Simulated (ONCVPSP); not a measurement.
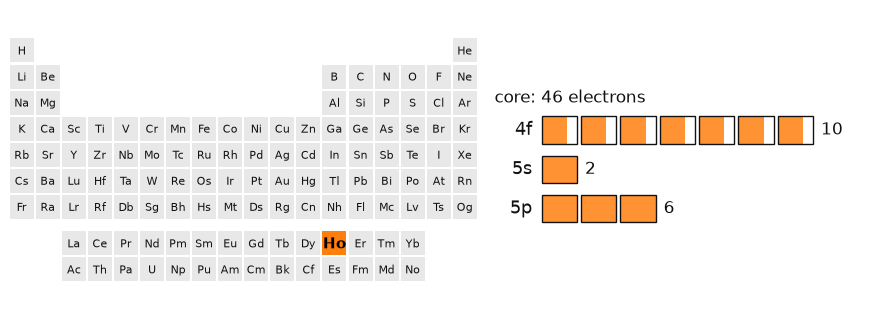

**Figure 1.** Left, the place of holmium in the periodic table; right, the valence shells of the reference configuration: a box for each of the 2l + 1 orbitals, shaded by the share of the shell that is filled, with the electron count at the right. The shells are those of the unaltered input.

## Pseudopotential generation, with input and output: Ho

System: holmium (Ho, Z = 67), core [Kr] 4d10, reference valence 4f10 5s2 5p6 (an ion of charge +3), valence charge 21. (This line and the method describe the unaltered input from which the odd one was made.)
Method: ONCV potential, LDA (Perdew-Wang 92), scalar-relativistic, made with ONCVPSP 4.0.1.

### Input
```
# ATOM AND REFERENCE CONFIGURATION
# atsym  z   nc   nv     iexc    psfile
  Ho 67.00    9    3  -001012      upf
#
#   n    l    f
    1    0    2.00
    2    0    2.00
    2    1    6.00
    3    0    2.00
    3    1    6.00
    3    2   10.00
    4    0    2.00
    4    1    6.00
    4    2   10.00
    4    3   10.00
    5    0    2.00
    5    1    6.00
#
# PSEUDOPOTENTIAL AND OPTIMIZATION
# lmax
    3
#
#   l,   rc,      ep,       ncon, nbas, qcut
    0    1.85    0.00    4    8    7.50
    1    1.45    0.00    4    7    5.50
    2    1.30    0.06    6    7    8.20
    3    1.30    0.00    4    7   13.50
#
# LOCAL POTENTIAL
# lloc, lpopt,  rc(5),   dvloc0
    2    5    1.30    0.00
#
# VANDERBILT-KLEINMAN-BYLANDER PROJECTORs
# l, nproj, debl
    0    2    0.70
    1    2    3.90
    2    0    0.70
    3    2    2.90
#
# MODEL CORE CHARGE
# icmod, fcfact, rcfact
    3    5.50    1.10
#
# LOG DERIVATIVE ANALYSIS
# epsh1, epsh2, depsh
   -4.00    5.00    0.02
#
# OUTPUT GRID
# rlmax, drl
    6.00    0.01
#
# TEST CONFIGURATIONS
# ncnf
    4
# nvcnf
#   n    l    f
    4
    4    3   11.00
    5    0    2.00
    5    1    6.00
    6    0    2.00
#
    4
    4    3   11.00
    5    0    2.00
    5    1    6.00
    6    0    1.00
#
    3
    4    3   11.00
    5    0    2.00
    5    1    6.00
#
    4
    4    3   11.00
    5    0    2.00
    5    1    6.00
    6    1    1.00
#
```

Launched with:
```bash
oncvpsp.x < Ho.dat > Ho.out
```

### Output (extracts)
```
ONCVPSP  (Optimized Norm-Conservinng Vanderbilt PSeudopotential)
scalar-relativistic version 4.0.1

ONCVPSP  (Optimized Norm-Conservinng Vanderbilt PSeudopotential)
scalar-relativistic version 4.0.1 03/01/2019

While it is not required under the terms of the GNU GPL, it is
suggested that you cite D. R. Hamann, Phys. Rev. B 88, 085117 (2013)
in any publication utilizing these pseudopotentials.

test_data: must have 3 <= ncon <= 5, l=   2
test_data: must have ncon+2 <= nbas <= ncon+5, l=   2
ERROR: test_data found   2 ERROR; stopping
```

### What the run reported

- outcome: refused by the program
- hardware: 1 CPU thread, shared host

### Diagnosis

This input holds a deliberate fault: ncon of l = 2 set to 6. The generator stopped with the message “test_data: must have 3 <= ncon <= 5, l= 2”.

Run time: the ONCVPSP run behind this lasted 0.01 s of wall time on one thread (processor not recorded).
